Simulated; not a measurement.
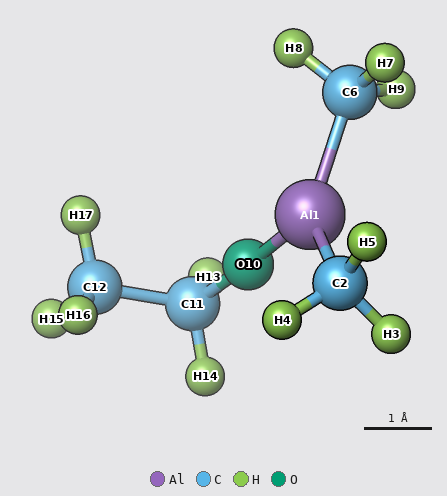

Figure 1. The structure as given in the input (ball-and-stick view, seen at a tilt; atoms are numbered from 1 in the order of the input). Sticks mark near contacts. Bond lengths as drawn: Al–C 1.95 Å, Al–O 1.69 Å, C–C 1.52 Å, C–H 1.10 to 1.11 Å and C–O 1.39 Å.

**Two runs on C4H11AlO**

System: C4H11AlO (AlMe2(OEt)).
Method of the first run: RHF/def2-TZVP.

The geometry comes from this level: r2SCAN-D4/def2-SVP. Text and figures count atoms from 1; the logs count them from 0 in places.

## The input, the first run
```yaml
crystal:
  periodic: [false, false, false]
  atoms:
    - {symbol: Al, position_ang: [0.543831, 0.934420, 0.250714]}
    - {symbol: C, position_ang: [2.425271, 0.732021, 0.736783]}
    - {symbol: H, position_ang: [3.074620, 0.885174, -0.144341]}
    - {symbol: H, position_ang: [2.648272, -0.283777, 1.105777]}
    - {symbol: H, position_ang: [2.754332, 1.450693, 1.505571]}
    - {symbol: C, position_ang: [-0.540294, 2.493578, 0.709977]}
    - {symbol: H, position_ang: [-0.020094, 3.207040, 1.370178]}
    - {symbol: H, position_ang: [-1.479728, 2.199677, 1.210011]}
    - {symbol: H, position_ang: [-0.841287, 3.047553, -0.197201]}
    - {symbol: O, position_ang: [-0.180591, -0.294294, -0.649694]}
    - {symbol: C, position_ang: [-0.795428, -1.342581, -1.315424]}
    - {symbol: C, position_ang: [-1.368671, -2.363016, -0.345263]}
    - {symbol: H, position_ang: [-1.607431, -0.955401, -1.964361]}
    - {symbol: H, position_ang: [-0.068675, -1.842380, -1.987952]}
    - {symbol: H, position_ang: [-1.855144, -3.191147, -0.885426]}
    - {symbol: H, position_ang: [-0.571665, -2.784689, 0.288104]}
    - {symbol: H, position_ang: [-2.117307, -1.892870, 0.312547]}
basis:
  gaussian: {orbitals: def2-TZVP, initial_orbitals: start.molden}
hamiltonian: {xc: hf}
scf: {omitted_lower_state_checks: [starts]}
output: {orbitals: {seedname: orbitals}}
```

Command:
```bash
dft run in.yaml --threads 4 --pin off --events-out ev --progress --plain --max-ram 4787MiB
```

Hardware: 4 threads of Arm Neoverse V2, 23 GiB of memory available, shared host.

## Output (the first run)
```
Functional definition: HF
  exchange = exact_x
  correlation = 0
these checks for a lower state are left out or cut short: starts
1915 factors; their error is unknown
mean field evaluation 1: about -12919.4082 eV, gradient 3.0e1 eV
mean field evaluation 2: about -12920.2839 eV, gradient 9.3e-1 eV
mean field evaluation 4: about -12920.4149 eV, gradient 5.1e-1 eV
mean field -12920.41519740 eV, -474.8165007325 hartree, gradient 2.3e-5 eV, S^2 0.000000; 0 other end points of the search recorded, 0 dependent functions left out
reference -12920.41519740 eV, -474.8165007325 hartree; 28, 28 occupied and 230, 230 virtual orbitals, 1915 factors
Total energy: -12920.41519740 eV, -474.8165007325 hartree
Checks for a lower state left out: starts
```

For the second run the input was changed thus:
```diff
-  gaussian: {orbitals: def2-TZVP, initial_orbitals: start.molden}
+  gaussian: {orbitals: STO-3G}
```

Predict how the results change.

The total energy of the second run is 3677.9 kcal/mol higher, which measures the change of settings and not a stability. The HOMO goes from −10.39 to −7.12 eV. The LUMO goes from 2.61 to 9.57 eV. The basis functions go from 258 to 45.

## Output (the second run)
```
Functional definition: HF
  exchange = exact_x
  correlation = 0
these checks for a lower state are left out or cut short: starts
597 factors; integrals over basis functions are off by at most 8.2e-5 eV
mean field evaluation 1: about -12758.0975 eV, gradient 2.7e1 eV
mean field evaluation 2: about -12758.3512 eV, gradient 2.7e1 eV
mean field evaluation 4: about -12760.9122 eV, gradient 1.8e0 eV
mean field evaluation 8: about -12760.9255 eV, gradient 2.7e-5 eV
mean field -12760.92548961 eV, -468.9553620773 hartree, gradient 8.7e-5 eV, S^2 0.000000; 0 other end points of the search recorded, 0 dependent functions left out
reference -12760.92548961 eV, -468.9553620773 hartree; 28, 28 occupied and 17, 17 virtual orbitals, 597 factors
Total energy: -12760.92548961 eV, -468.9553620773 hartree
Checks for a lower state left out: starts
```

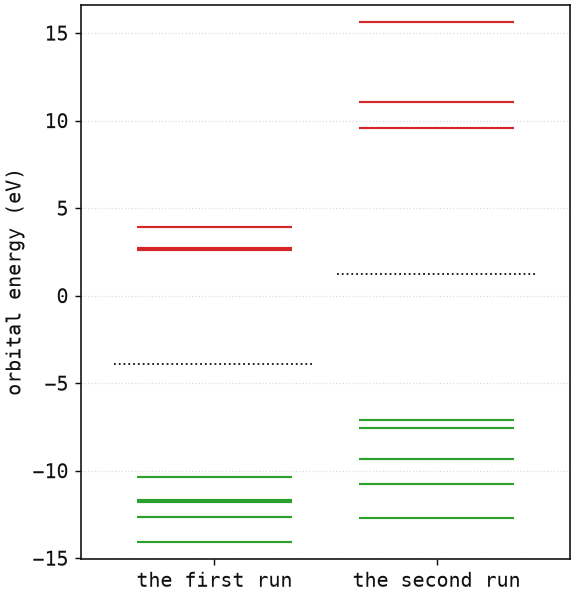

Figure 2. The five highest filled and three lowest empty orbital energies of the two runs; the dotted lines part filled from empty levels. The HOMO–LUMO gap is 12.99 eV in the first run and 16.69 eV in the second run.

## The two runs side by side

```tsv
quantity	the first run	the second run
outcome	converged	converged
total energy (hartree)	−474.816501	−468.955362
HOMO (eV)	−10.39	−7.12
LUMO (eV)	2.61	9.57
basis functions	258	45
```

Time and hardware: of two timed runs behind this (inputs of 17 atoms), the shorter took 0.15 s of wall time and the longer 2.3 s, on 4 threads of Arm Neoverse V2. The machines were shared with other jobs. The program was a development build.
